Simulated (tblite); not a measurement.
# Energy and gradient calculation of CH₆AlNS (charge +1)

The run: energy and gradient calculation of CH₆AlNS, charge +1, multiplicity 2. Method and program: IPEA1-xTB, U-SCC (tblite 0.8.0).

The geometry is that of the parent species in another charge or spin state. The geometry comes from this level: PBE0-D4/def2-TZVP.

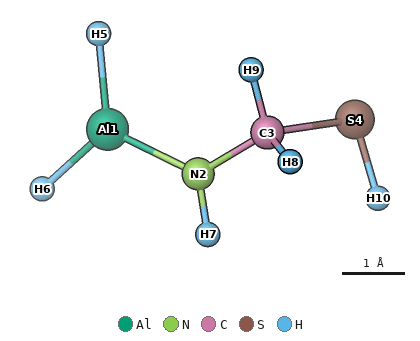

Figure 1. The input geometry (ball-and-stick view, seen at a tilt; atoms are numbered from 1 in the order of the input). Sticks mark near contacts. Bond lengths as drawn: Al–H 1.58 Å, Al–N 1.78 Å, C–H 1.09 Å, C–N 1.43 Å, C–S 1.84 Å, H–N 1.01 Å and H–S 1.34 Å.

## Summary

| quantity | value |
| --- | --- |
| outcome | converged |
| total energy | −14.182919 hartree |
| basis functions | 40 |
| largest force | 2.837 eV/Å |
| hardware | 1 thread of Intel Xeon @ 2.50GHz (Skylake/Cascade Lake), 189 GiB of memory available, shared host |
| peak memory | 0.067 GiB |

## The input (run.py)
```python
import json
import numpy as np
from tblite.interface import Calculator

symbols = ["Al", "N", "C", "S", "H", "H", "H", "H", "H", "H"]
numbers = np.array([13, 7, 6, 16, 1, 1, 1, 1, 1, 1])
positions = np.array([
    [-0.786200, 1.757100, -0.006600],
    [-0.364000, 0.097300, 0.467400],
    [0.811400, -0.633200, 0.116600],
    [0.643300, -1.817100, -1.276700],
    [0.316000, 2.572100, -0.796300],
    [-2.202900, 2.302200, 0.436700],
    [-1.038300, -0.477100, 0.952700],
    [1.223700, -1.187300, 0.963000],
    [1.587600, 0.052200, -0.231400],
    [-0.107700, -2.717300, -0.622400],
]) / 0.5291772

calculator = Calculator("IPEA1-xTB", numbers, positions, charge=1, uhf=1)
calculator.set("verbosity", 0)
calculator.set("accuracy", 0.1)
calculator.add("spin-polarization", 1.0)
sp = calculator.singlepoint()

print(f"Total energy: {sp.get('energy') * 2625.4996:.8f} kJ/mol")
eps = np.atleast_2d(sp.get("orbital-energies")) * 27.211386
occ = np.atleast_2d(sp.get("orbital-occupations"))
filled = occ.sum(axis=0) if eps.shape[0] == 1 else occ[0]
homo = np.nonzero(filled > 0.5)[0].max()
print(f"HOMO {eps[0, homo]:.4f} eV")
if homo + 1 < eps.shape[1]:
    print(f"LUMO {eps[0, homo + 1]:.4f} eV, gap {eps[0, homo + 1] - eps[0, homo]:.4f} eV")
mu = sp.get("dipole") * 2.541746
print(f"Dipole moment: {np.linalg.norm(mu):.4f} D, components " + " ".join(f"{c:.4f}" for c in mu))
q = sp.get("charges")
g = sp.get("gradient")
print("atom     charge      dE/dx        dE/dy        dE/dz   (Eh/bohr)")
for i, s in enumerate(symbols):
    print(f"{s:<2}{i + 1:<3} {q[i]:9.4f} {g[i, 0]:12.7f} {g[i, 1]:12.7f} {g[i, 2]:12.7f}")
print(f"gradient norm {np.linalg.norm(g):.6f} Eh/bohr")
out = {k: np.asarray(sp.get(k)).tolist() for k in ("energy", "gradient", "charges", "dipole", "orbital-energies", "orbital-occupations")}
out.update(symbols=symbols, positions=(positions * 0.529177210903).tolist())
json.dump(out, open("results.json", "w"))
```

Command:
```bash
python run.py
```

## Log
```
Total energy: -37237.24897222 kJ/mol
HOMO -16.1141 eV
LUMO -10.5558 eV, gap 5.5583 eV
Dipole moment: 3.8456 D, components -0.2932 -3.7547 0.7778
atom     charge      dE/dx        dE/dy        dE/dz   (Eh/bohr)
Al1      0.4584    0.0118691   -0.0515929    0.0154943
N 2     -0.2176   -0.0166775    0.0313419    0.0240781
C 3      0.0650   -0.0209680   -0.0150696   -0.0219846
S 4      0.1153    0.0263706    0.0006884   -0.0156314
H 5     -0.0372    0.0161660    0.0147461   -0.0122346
H 6     -0.0201   -0.0217937    0.0108823    0.0051778
H 7      0.2278    0.0055091    0.0140104   -0.0081929
H 8      0.1130    0.0052428    0.0037359    0.0018961
H 9      0.1055    0.0030443    0.0012345    0.0018780
H 10     0.1900   -0.0087627   -0.0099770    0.0095192
gradient norm 0.094032 Eh/bohr
```

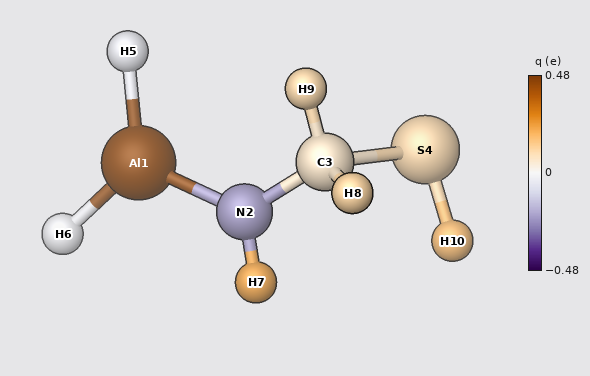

Figure 2. Mulliken charges, as the colour of each atom (ball-and-stick view, seen at a tilt; atoms are numbered from 1 in the order of the input). By element: Al +0.46, N −0.22, C +0.06, S +0.12 and H −0.04 to +0.23 e.

Cost: the tblite run behind this (10 atoms in its input) took 0.39 s of wall time on one thread of Intel Xeon at 2.5 GHz (Skylake/Cascade Lake). The machine was shared, so the time is rough.
